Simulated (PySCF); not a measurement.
# C2H3BrO (acetyl bromide): BLYP/6-31G(d) (spherical functions)

Aim: the energy change on altering one bond length of C2H3BrO (acetyl bromide) at BLYP/6-31G* (spherical functions), from 2 runs. The job is set up through a Python script.

The results are computed with PySCF 2.14.0.

1 further run of the same task is left out (set aside as unsound or not needed).

### 1 The molecule

C2H3BrO: 7 atoms, total charge 0, spin state singlet. As SMILES, `CC(=O)Br`. Geometry: relaxed at PBE0-D4/def2-TZVP.

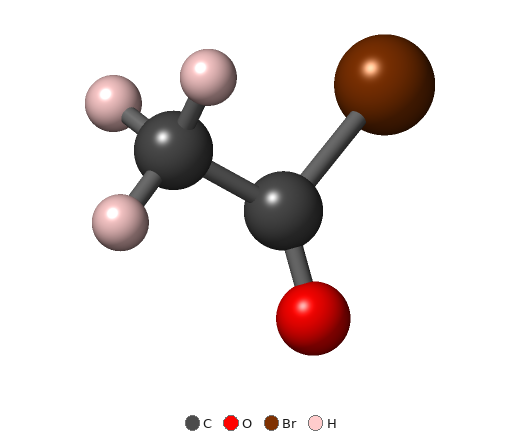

Viewed from a chosen angle; carbon dark grey, oxygen red, bromine brown, hydrogen pink.

### 2 The energy at BLYP/6-31G(d) (spherical functions)

job.py

```python
from pyscf import gto, dft

system = gto.M(
    atom=[
    ('C', (0.317220, 0.588950, 0.223620)),
    ('C', (-0.346220, -0.731400, 0.032370)),
    ('O', (-0.609500, -1.539260, 0.844740)),
    ('Br', (-0.791980, -1.052340, -1.866800)),
    ('H', (0.547050, 0.728270, 1.279450)),
    ('H', (-0.343270, 1.379670, -0.135480)),
    ('H', (1.226720, 0.626100, -0.377900)),
],
    basis='6-31g*',
    verbose=3,
    spin=0,
    max_memory=1860,
)

myscf = dft.RKS(system, xc='blyp')
myscf.grids.level = 5
myscf.conv_tol = 1e-10
myscf.kernel()
if not myscf.converged:
    myscf = myscf.newton().run(myscf.mo_coeff, myscf.mo_occ)

etot = myscf.e_tot
print('Final energy', etot)
```

Command:

```console
$ OMP_NUM_THREADS=1 python job.py
```

The program printed:

```text
converged SCF energy = -2727.06914692496
Final energy -2727.069146924956
```

Wall time 32 s (1 thread of Intel Xeon at 2.70GHz, shared host); peak memory 0.41 GiB.

### 3 The distorted shape

geometry.xyz

```xyz
7

C      0.515371     0.351729     0.331352
C     -0.148069    -0.968621     0.140102
O     -0.411349    -1.776481     0.952472
Br    -0.593829    -1.289561    -1.759068
H      0.745201     0.491049     1.387182
H     -0.343270     1.379670    -0.135480
H      1.424871     0.388879    -0.270168
```

job.py

```python
from pyscf import gto, dft

system = gto.M(
    atom='geometry.xyz',
    verbose=3,
    basis='6-31g*',
    max_memory=1860,
)

ks = dft.RKS(system, xc='blyp')
ks.conv_tol = 1e-10
ks.grids.level = 5
ks.kernel()
if not ks.converged:
    ks = ks.newton().run(ks.mo_coeff, ks.mo_occ)

e_tot = ks.e_tot
print('Final energy', e_tot)
```

Command:

```console
$ OMP_NUM_THREADS=1 python job.py
```

The program printed:

```text
converged SCF energy = -2727.03572657935
Final energy -2727.035726579345
```

Run time: 21 s. Hardware: 1 thread of Intel Xeon at 2.70GHz, shared host; peak memory 0.41 GiB.

### 4 What came out

At BLYP/6-31G* (spherical functions):

```
                                                         quantity           value
                                        first shape: total energy  -2727.06915 Eh
                                       first shape: dipole moment          2.75 D
                                         first shape: HOMO energy        -6.47 eV
                                         first shape: LUMO energy        -1.82 eV
                                       first shape: HOMO–LUMO gap         4.65 eV
                                    distorted shape: total energy  -2727.03573 Eh
                                   distorted shape: dipole moment          2.73 D
                                     distorted shape: HOMO energy        -6.46 eV
                                     distorted shape: LUMO energy        -2.12 eV
                                   distorted shape: HOMO–LUMO gap         4.34 eV
energy change with the C1–H6 bond stretched from 1.091 to 1.418 Å        0.909 eV
```

With the C1–H6 bond stretched from 1.091 to 1.418 Å the energy rises by 0.91 eV (21.0 kcal/mol). The first shape isn't relaxed at this level, so the change isn't measured from a minimum.
